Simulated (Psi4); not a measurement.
**Single-point calculation, with input and output: BH**

System: BH (borane(1)), SMILES [BH].
Method: CISDTQ/6-31G*, RHF (Psi4 1.11).

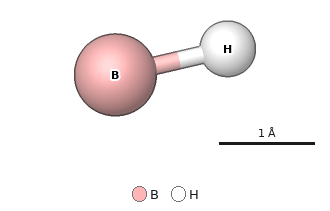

The structure as given in the input (ball-and-stick view, seen at an oblique angle).

The input (run.py)
```python
import psi4

psi4.set_memory('1600 MB')
psi4.set_num_threads(1)
psi4.set_output_file('bh.out', False)

with open('bh.xyz') as f:
    atoms = ''.join(f.readlines()[2:])
mol = psi4.geometry('0 1\n' + atoms + '')

psi4.set_options({
    'basis': '6-31G*',
    'scf_type': 'disk_df',
    'freeze_core': True,
    'print_mos': True,
})

e = psi4.energy('cisdtq', molecule=mol)
print(f'cisdtq energy: {e:.10f} Eh')
```

File bh.xyz
```
2
BH
B      0.000000     0.000000     0.000000
H      0.000000     0.000000     1.232400
```

Launch command:
```bash
python run.py
```

Log
```
Psi4 1.11 release

   => Loading Basis Set <=

    Name: 6-31G*
    Role: ORBITAL
    Keyword: BASIS

         ---------------------------------------------------------
                                   SCF
                              RHF Reference
                        1 Threads,   1525 MiB Core
         ---------------------------------------------------------

  ==> Geometry <==

    Molecular point group: c2v
    Full point group: C_inf_v

    Geometry (in Angstrom), charge = 0, multiplicity = 1:

       Center              X                  Y                   Z               Mass
    ------------   -----------------  -----------------  -----------------  -----------------
         B            0.000000000000     0.000000000000    -0.103356086618    11.009305360000
         H            0.000000000000     0.000000000000     1.129043913382     1.007825032230

  Running in c2v symmetry.

  Rotational constants: A = ************  B =     12.02123  C =     12.02123 [cm^-1]
  Rotational constants: A = ************  B = 360387.34701  C = 360387.34701 [MHz]
  Nuclear repulsion =    2.146937725860111

  Charge       = 0
  Multiplicity = 1
  Electrons    = 6
  Nalpha       = 3
  Nbeta        = 3

  ==> Algorithm <==

  SCF Algorithm Type is DISK_DF.
  DIIS enabled.
  MOM disabled.
  Fractional occupation disabled.
  Guess Type is SAD.
  Energy threshold   = 1.00e-08
  Density threshold  = 1.00e-08
  Integral threshold = 1.00e-12

  ==> Primary Basis <==

  Basis Set: 6-31G*
    Blend: 6-31G*
    Number of shells: 8
    Number of basis functions: 17
    Number of Cartesian functions: 17
    Spherical Harmonics?: false
    Max angular momentum: 2

   => Loading Basis Set <=

    Name: (6-31G* AUX)
    Role: JKFIT
    Keyword: DF_BASIS_SCF

  ==> Integral Setup <==

  ==> DiskDFJK: Density-Fitted J/K Matrices <==

    J tasked:                  Yes
    K tasked:                  Yes
    wK tasked:                  No
    Integrals threads:           1
    Memory [MiB]:             1144
    Algorithm:                Core
    Integral Cache:           NONE
    Schwarz Cutoff:          1E-12
    Fitting Condition:       1E-10

   => Auxiliary Basis Set <=

  Basis Set: (6-31G* AUX)
    Blend: CC-PVDZ-JKFIT
    Number of shells: 33
    Number of basis functions: 106
    Number of Cartesian functions: 106
    Spherical Harmonics?: false
    Max angular momentum: 3

  Minimum eigenvalue in the overlap matrix is 3.0446783287E-02.
  Reciprocal condition number of the overlap matrix is 7.3981502374E-03.
    Using symmetric orthogonalization.

  ==> Pre-Iterations <==

  SCF Guess: Superposition of Atomic Densities via on-the-fly atomic UHF (no occupation information).

   -------------------------
    Irrep   Nso     Nmo
   -------------------------
     A1        10      10
     A2         1       1
     B1         3       3
     B2         3       3
   -------------------------
    Total      17      17
   -------------------------

  ==> Iterations <==

                           Total Energy        Delta E     RMS |[F,P]|

   @DF-RHF iter SAD:   -24.44845060922282   -2.44485e+01   0.00000e+00
   @DF-RHF iter   1:   -25.11302547931411   -6.64575e-01   7.33101e-03 DIIS/ADIIS
   @DF-RHF iter   2:   -25.11818685181150   -5.16137e-03   7.86570e-04 DIIS/ADIIS
   @DF-RHF iter   3:   -25.11824944666763   -6.25949e-05   1.07631e-04 DIIS/ADIIS
   @DF-RHF iter   4:   -25.11825104786660   -1.60120e-06   1.58649e-05 DIIS
   @DF-RHF iter   5:   -25.11825108868653   -4.08199e-08   1.51539e-06 DIIS
   @DF-RHF iter   6:   -25.11825108906318   -3.76648e-10   2.14350e-07 DIIS
   @DF-RHF iter   7:   -25.11825108907159   -8.40927e-12   2.21381e-08 DIIS
   @DF-RHF iter   8:   -25.11825108907172   -1.31450e-13   2.07524e-09 DIIS
  Energy and wave function converged.

  ==> Post-Iterations <==

    Orbital Energies [Eh]
    ---------------------

    Doubly Occupied:

       1A1    -7.666035     2A1    -0.640513     3A1    -0.337151

    Virtual:

       1B2     0.082412     1B1     0.082412     4A1     0.311387
       5A1     0.561309     2B1     0.645094     2B2     0.645094
       6A1     0.646438     7A1     1.128535     3B2     1.510855
       3B1     1.510855     1A2     1.520477     8A1     1.520477
       9A1     1.946595    10A1     3.652966

    Final Occupation by Irrep:
             A1    A2    B1    B2
    DOCC [     3,    0,    0,    0 ]
    NA   [     3,    0,    0,    0 ]
    NB   [     3,    0,    0,    0 ]

  @DF-RHF Final Energy:   -25.11825108907172

   => Energetics <=

    Nuclear Repulsion Energy =              2.1469377258601106
    One-Electron Energy =                 -37.2429775279366595
    Two-Electron Energy =                   9.9777887130048271
    Total Energy =                        -25.1182510890717197

Computation Completed

Properties will be evaluated at   0.000000,   0.000000,   0.000000 [a0]

Properties computed using the SCF density matrix

 Multipole Moments:

 ------------------------------------------------------------------------------------
     Multipole            Electronic (a.u.)      Nuclear  (a.u.)        Total (a.u.)
 ------------------------------------------------------------------------------------

 L = 1.  Multiply by 2.5417464519 to convert [e a0] to [Debye]
 Dipole X            :          0.0000000            0.0000000            0.0000000
 Dipole Y            :          0.0000000            0.0000000            0.0000000
 Dipole Z            :         -0.5773815            1.1570103            0.5796288
 Magnitude           :                                                    0.5796288

 ------------------------------------------------------------------------------------

  ==> Molecular Orbitals <==

                            1            2            3            4            5

 1    B1 s          0.9968505    0.1707518    0.1433390    0.0000000    0.0000000
 2    B1 s          0.0188358   -0.2972924   -0.2120906    0.0000000    0.0000000
 3    B1 px         0.0000000    0.0000000    0.0000000    0.0000000    0.3737731
 4    B1 py         0.0000000    0.0000000    0.0000000    0.3737731    0.0000000
 5    B1 pz         0.0026675   -0.2084228    0.3848574    0.0000000    0.0000000
 6    B1 s         -0.0078875   -0.2881691   -0.6331633    0.0000000    0.0000000
 7    B1 px         0.0000000    0.0000000    0.0000000    0.0000000    0.7230558
 8    B1 py         0.0000000    0.0000000    0.0000000    0.7230558    0.0000000
 9    B1 pz        -0.0025355   -0.0237330    0.2257112    0.0000000    0.0000000
 10   B1 dxx        0.0000868    0.0080007   -0.0170268    0.0000000    0.0000000
 11   B1 dxy        0.0000000    0.0000000    0.0000000    0.0000000    0.0000000
 12   B1 dxz        0.0000000    0.0000000    0.0000000    0.0000000    0.0344727
 13   B1 dyy        0.0000868    0.0080007   -0.0170268    0.0000000    0.0000000
 14   B1 dyz        0.0000000    0.0000000    0.0000000    0.0344727    0.0000000
 15   B1 dzz        0.0012849   -0.0519140    0.0358870    0.0000000    0.0000000
 16   H2 s         -0.0006215   -0.2733047    0.1696724    0.0000000    0.0000000
 17   H2 s          0.0028885   -0.2610329    0.3055580    0.0000000    0.0000000

            Ene    -7.6660352   -0.6405135   -0.3371514    0.0824122    0.0824122
            Sym            A1           A1           A1           B2           B1
            Occ             2            2            2            0            0

                            6            7            8            9           10

 1    B1 s          0.0884861    0.0084475    0.0000000    0.0000000    0.0267501
 2    B1 s         -0.0851772    0.8691948    0.0000000    0.0000000   -1.3869817
 3    B1 px         0.0000000    0.0000000    1.2229601    0.0000000    0.0000000
 4    B1 py         0.0000000    0.0000000    0.0000000    1.2229601    0.0000000
 5    B1 pz        -0.3043456    0.7972888    0.0000000    0.0000000    0.6699202
 6    B1 s         -1.4746801   -1.3416998    0.0000000    0.0000000    1.7626477
 7    B1 px         0.0000000    0.0000000   -1.0552661    0.0000000    0.0000000
 8    B1 py         0.0000000    0.0000000    0.0000000   -1.0552661    0.0000000
 9    B1 pz        -1.4377223   -1.2923235    0.0000000    0.0000000   -0.3966604
 10   B1 dxx       -0.0122180    0.0124577    0.0000000    0.0000000   -0.0899093
 11   B1 dxy        0.0000000    0.0000000    0.0000000    0.0000000    0.0000000
 12   B1 dxz        0.0000000    0.0000000    0.0369327    0.0000000    0.0000000
 13   B1 dyy       -0.0122180    0.0124577    0.0000000    0.0000000   -0.0899093
 14   B1 dyz        0.0000000    0.0000000    0.0000000    0.0369327    0.0000000
 15   B1 dzz       -0.0148193    0.1387072    0.0000000    0.0000000   -0.0851534
 16   H2 s          0.0777861    0.3336074    0.0000000    0.0000000   -0.0248598
 17   H2 s          2.2398805    0.3616313    0.0000000    0.0000000   -0.3701312

            Ene     0.3113866    0.5613087    0.6450942    0.6450942    0.6464382
            Sym            A1           A1           B1           B2           A1
            Occ             0            0            0            0            0

                           11           12           13           14           15

 1    B1 s          0.0276597    0.0000000    0.0000000    0.0000000    0.0000000
 2    B1 s         -0.6682625    0.0000000    0.0000000    0.0000000   -0.0000000
 3    B1 px         0.0000000    0.0000000    0.0335307    0.0000000    0.0000000
 4    B1 py         0.0000000    0.0335307    0.0000000    0.0000000    0.0000000
 5    B1 pz        -0.5893085    0.0000000    0.0000000    0.0000000    0.0000000
 6    B1 s          1.5644444    0.0000000    0.0000000    0.0000000   -0.0000000
 7    B1 px         0.0000000    0.0000000   -0.0081141    0.0000000    0.0000000
 8    B1 py         0.0000000   -0.0081141    0.0000000    0.0000000    0.0000000
 9    B1 pz         1.0911454    0.0000000    0.0000000    0.0000000   -0.0000000
 10   B1 dxx       -0.1787042    0.0000000    0.0000000    0.0000000    0.8660254
 11   B1 dxy        0.0000000    0.0000000    0.0000000    1.7320508    0.0000000
 12   B1 dxz        0.0000000    0.0000000   -1.7313138    0.0000000    0.0000000
 13   B1 dyy       -0.1787042    0.0000000    0.0000000    0.0000000   -0.8660254
 14   B1 dyz        0.0000000   -1.7313138    0.0000000    0.0000000    0.0000000
 15   B1 dzz        0.3351517    0.0000000    0.0000000    0.0000000    0.0000000
 16   H2 s          1.0863665    0.0000000    0.0000000    0.0000000   -0.0000000
 17   H2 s         -2.0748421    0.0000000    0.0000000    0.0000000    0.0000000

            Ene     1.1285350    1.5108554    1.5108554    1.5204774    1.5204774
            Sym            A1           B2           B1           A2           A1
            Occ             0            0            0            0            0

                          16           17

 1    B1 s          0.0494353    0.4610625
 2    B1 s         -0.1070296   -4.2610551
 3    B1 px         0.0000000    0.0000000
 4    B1 py         0.0000000    0.0000000
 5    B1 pz        -0.1599068    0.0494751
 6    B1 s         -0.2365046   -0.5035556
 7    B1 px         0.0000000    0.0000000
 8    B1 py         0.0000000    0.0000000
 9    B1 pz        -0.2545980   -0.1315849
 10   B1 dxx        0.5821744    2.0336769
 11   B1 dxy        0.0000000    0.0000000
 12   B1 dxz        0.0000000    0.0000000
 13   B1 dyy        0.5821744    2.0336769
 14   B1 dyz        0.0000000    0.0000000
 15   B1 dzz       -1.0189654    2.1051151
 16   H2 s          0.9154054   -0.2078733
 17   H2 s         -0.1306331    0.3096769

            Ene     1.9465947    3.6529657
            Sym            A1           A1
            Occ             0            0

	total time  =          0 seconds =       0.00 minutes
 MINTS: Wrapper to libmints.

   Calculation information:
      Number of threads:                 1
      Number of atoms:                   2
      Number of AO shells:               8
      Number of SO shells:               8
      Number of primitives:             19
      Number of atomic orbitals:        17
      Number of basis functions:        17

      Number of irreps:                  4
      Integral cutoff                 1.00e-12
      Number of functions per irrep: [  10    1    3    3 ]

 OEINTS: Overlap, kinetic, potential, dipole, and quadrupole integrals
         stored in file 35.

      Computing two-electron integrals...done
      Computed 2712 non-zero two-electron integrals.
        Stored in file 33.

         ---------------------------------------------------------
                          Configuration Interaction
                            (a 'D E T C I' module)

         ---------------------------------------------------------

   ==> Parameters <==

    EX LEVEL       =        4      H0 BLOCKSIZE  =     1000
    VAL EX LEVEL   =        0      H0 GUESS SIZE =     1000
    H0COUPLINGSIZE =        0      H0 COUPLING   =       NO
    MAXITER        =       24      NUM PRINT     =       20
    NUM ROOTS      =        1      ICORE         =        1
    PRINT LVL      =        1      FCI           =       NO
    R CONV         = 1.00e-04      MIXED         =      YES
    E CONV         = 1.00e-06      MIXED4        =      YES
    R4S            =       NO      REPL OTF      =       NO
    DIAG METHOD    =      SEM      FOLLOW ROOT   =        0
    PRECONDITIONER = DAVIDSON      UPDATE        = DAVIDSON
    S              =   0.0000      Ms0           =      YES
    GUESS VECTOR   =  H0BLOCK      OPENTYPE      =     NONE
    COLLAPSE SIZE  =        1      HD AVG        = EVANGELISTI
    MAX NUM VECS   =       25      REF SYM       =     AUTO
    IOPEN        =       NO

    EX ALLOW       =  1  1  1  1
    STATE AVERAGE  =  0(1.00)

   ==> CI Orbital and Space information <==

    RAS1 LVL      =        1      A RAS3 MAX    =        2
    RAS1 MIN      =        0      B RAS3 MAX    =        2
    A RAS1 LVL    =        1      RAS4 LVL      =       16
    A RAS1 MIN    =        0      A RAS4 MAX    =        0
    A RAS1 MAX    =        2      B RAS4 MAX    =        0
    B RAS1 LVL    =        1      RAS4 MAX      =        0
    B RAS1 MIN    =        0      A RAS34 MAX   =        2
    B RAS1 MAX    =        2      B RAS34 MAX   =        2
    RAS3 LVL      =        2      RAS34 MAX     =        4
    RAS3 MAX      =        4
   ------------------------------------------------------
               Space    Total    A1    A2    B1    B2
   ------------------------------------------------------
                 Nso       17    10     1     3     3
                 Nmo       17    10     1     3     3
               Ndocc        3     3     0     0     0
               Nsocc        0     0     0     0     0
   ------------------------------------------------------
                       CI Spaces
   ------------------------------------------------------
        Dropped DOCC        1     1     0     0     0
                RAS1        2     2     0     0     0
                RAS2        0     0     0     0     0
                RAS3       14     7     1     3     3
                RAS4        0     0     0     0     0
      Active (total)       16     9     1     3     3
        Dropped UOCC        0     0     0     0     0
   ------------------------------------------------------

   ==> Setting up CI strings <==

    There are 120 alpha and 120 beta strings
    The CI space requires 3888 (3.89E+03) determinants and 21 blocks

   ==> Transforming CI integrals <==

	Presorting SO-basis two-electron integrals.
	Sorting File: SO Ints (nn|nn) nbuckets = 1
	Constructing frozen core operators
	Starting first half-transformation.
	Sorting half-transformed integrals.
	First half integral transformation complete.
	Starting second half-transformation.
	Two-electron integral transformation complete.

   ==> Starting CI iterations <==

    H0 Block Eigenvalue = -25.19398423

    Simultaneous Expansion Method (Block Davidson Method)
    Using 1 initial trial vectors

     Iter   Root       Total Energy       Delta E      C RMS

   @CI  0:     0    -25.193984227038   -4.4985E+00   1.3695E-01
   @CI  1:     0    -25.198601775738   -4.6175E-03   1.8226E-02
   @CI  2:     0    -25.198694593685   -9.2818E-05   4.1924E-03
   @CI  3:     0    -25.198700771482   -6.1778E-06   1.5430E-03
   @CI  4:     0    -25.198702140106   -1.3686E-06   7.9612E-04
   @CI  5:     0    -25.198702488486   -3.4838E-07   3.6677E-04
   @CI  6:     0    -25.198702559129   -7.0643E-08   1.4908E-04
   @CI  7:     0    -25.198702568138   -9.0090E-09   4.3076E-05 c

   ==> Energetics <==

    SCF energy =          -25.118251089071720
    Total CI energy =     -25.198702568137609

   ==> CISDTQ root 0 information <==

    CISDTQ Root 0 energy =   -25.198702568137609

   The 20 most important determinants:

    *   1    0.955654  (    0,    0)  2A1X 3A1X
    *   2   -0.128266  (   90,   90)  2A1X 1B2X
    *   3   -0.128266  (   60,   60)  2A1X 1B1X
    *   4    0.054385  (   90,   91)  2A1A 3A1B 1B2X
    *   5    0.054385  (   91,   90)  2A1B 3A1A 1B2X
    *   6    0.054385  (   60,   61)  2A1A 3A1B 1B1X
    *   7    0.054385  (   61,   60)  2A1B 3A1A 1B1X
    *   8   -0.052849  (    1,    1)  2A1X 4A1X
    *   9   -0.050941  (   61,   61)  3A1X 1B1X
    *  10   -0.050941  (   91,   91)  3A1X 1B2X
    *  11   -0.046940  (    5,    5)  2A1X 6A1X
    *  12   -0.032371  (    2,    2)  3A1X 4A1X
    *  13   -0.031384  (   90,   92)  2A1X 1B2A 2B2B
    *  14   -0.031384  (   92,   90)  2A1X 1B2B 2B2A
    *  15   -0.031384  (   60,   62)  2A1X 1B1A 2B1B
    *  16   -0.031384  (   62,   60)  2A1X 1B1B 2B1A
    *  17   -0.030655  (    4,    4)  3A1X 5A1X
    *  18   -0.030232  (   90,   94)  2A1X 1B2A 3B2B
    *  19   -0.030232  (   94,   90)  2A1X 1B2B 3B2A
    *  20   -0.030232  (   60,   64)  2A1X 1B1A 3B1B

		 "A good bug is a dead bug"

			 - Starship Troopers

		 "I didn't write FORTRAN.  That's the problem."
```

Standard output
```
cisdtq energy: -25.1987025681 Eh
```

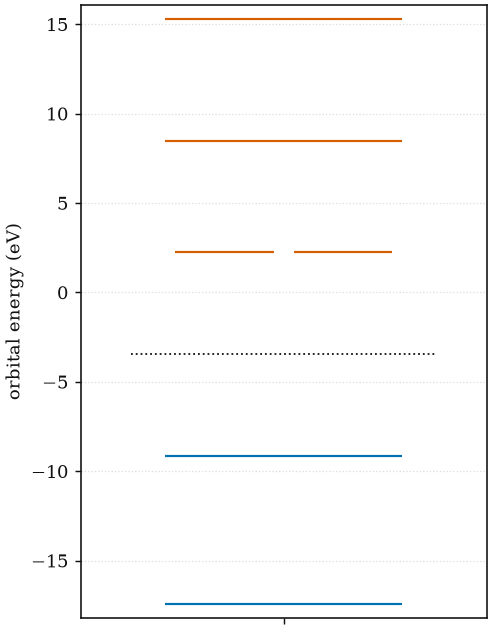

Orbital energies near the frontier (SCF reference); the dotted line parts filled from empty levels, and levels within 0.02 eV of each other stand side by side. Highest filled −9.17 eV, lowest empty 2.24 eV, 11.41 eV apart.

Key numbers

```tsv
quantity	value
outcome	converged
total energy	−25.198703 hartree
SCF energy	−25.118251 hartree
correlation energy	−0.080451 hartree
basis functions	17
HOMO of the SCF reference	−9.17 eV
LUMO of the SCF reference	2.24 eV
hardware	1 thread of Intel Xeon (Granite Rapids), 16 GiB of memory available, shared host
wall time	2.5 s
peak memory	0.22 GiB
```

Notes

Settings chosen away from the usual ones: print_mos set to true.
